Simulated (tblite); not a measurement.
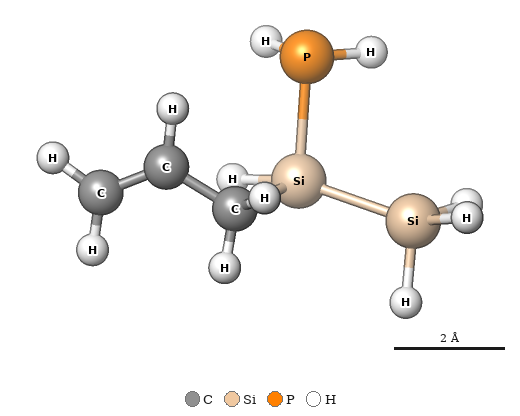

Fig. 1: The input geometry (ball-and-stick view, seen at a tilt).

# Run report: C3H11PSi2 (charge −1), frequency calculation

- system: C3H11PSi2, charge −1, multiplicity 2
- method: GFN2-xTB harmonic vibrations, gas phase (tblite 0.8.0)

It belongs to a series of runs on one base structure; here: electron added.

The input
```
{"job": {"kind": "ir", "xc": "GFN2-xTB", "basis": "xTB"}, "charge": -1, "multiplicity": 2}
C     -2.932198    -0.890093     0.062713
C     -1.860734    -0.310313     0.590409
C     -0.492044    -0.829267     0.558811
Si     0.610521     0.208299    -0.692405
Si     2.764622    -0.326578     0.159249
P      0.319745     2.337687     0.061427
H     -2.871728    -1.860985    -0.406126
H     -3.904896    -0.421517     0.062355
H     -1.956119     0.675377     1.039894
H     -0.468444    -1.874136     0.242867
H     -0.035021    -0.761468     1.547783
H     -0.534808     0.261760    -1.778008
H      3.669110    -0.358477     1.373396
H      2.915222    -1.754989    -0.238544
H      3.704508     0.387999    -0.750315
H      1.482938     2.790260    -0.513860
H     -0.417671     2.738471    -1.030633
```

The first line tells a small driver script what to run in tblite; the rest is the geometry in Å.

Machine: 1 CPU thread, shared host.

Launched with:
```bash
OMP_NUM_THREADS=1 python <driver script> task.json out
```

What the program printed
```
mode    cm-1     km/mol
  1      28.7      1.40
  2      60.3      6.34
  3      82.6      1.70
  4      91.0      0.70
  5     102.8      0.07
  6     134.7      2.41
  7     164.7      4.01
  8     249.6      1.33
  9     330.8     16.33
 10     392.7     16.70
 11     414.0     42.35
 12     444.6     39.95
 13     454.6      7.24
 14     551.8     21.00
 15     650.8     17.25
 16     665.9     40.60
 17     680.0     19.62
 18     701.8     18.90
 19     726.1    111.23
 20     794.3    262.91
 21     808.4     77.06
 22     829.0    134.98
 23     896.7    625.75
 24     938.0    102.06
 25     960.5     19.82
 26    1007.2      4.84
 27    1070.7      6.37
 28    1161.7     98.74
 29    1176.6     16.30
 30    1212.8      7.30
 31    1301.1     13.69
 32    1326.2    587.68
 33    1423.7     47.23
 34    1492.0      1.98
 35    1685.1    164.68
 36    1753.2    521.31
 37    1962.0    593.59
 38    1978.3    294.33
 39    2288.8    183.44
 40    2407.8    236.12
 41    2943.9     62.49
 42    2960.1     45.19
 43    2992.4     82.34
 44    3062.1     71.39
 45    3076.6    111.99
```

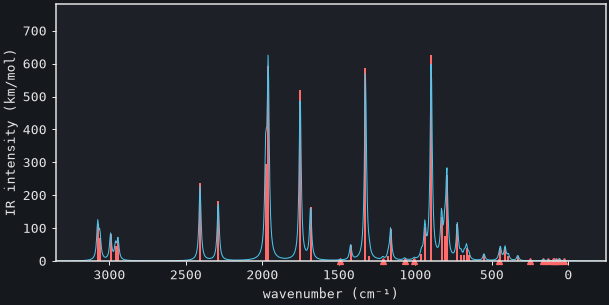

Fig. 2: Harmonic infrared spectrum, unscaled: sticks (degenerate modes added up, dark ones marked on the axis) with a Lorentzian envelope of 16 cm⁻¹ full width, scaled to the tallest stick. 45 modes from 29 to 3077 cm⁻¹, none imaginary. The strongest line is at 897 cm⁻¹ (626 km/mol).

Key numbers

```tsv
quantity	value
outcome	converged
total energy	−492.9632 eV
zero-point energy	72.1030 kcal/mol
wall time	0.77 s
peak memory	0.17 GiB
```

Hardware: one thread of Arm Neoverse V1. The machine was shared with other jobs.
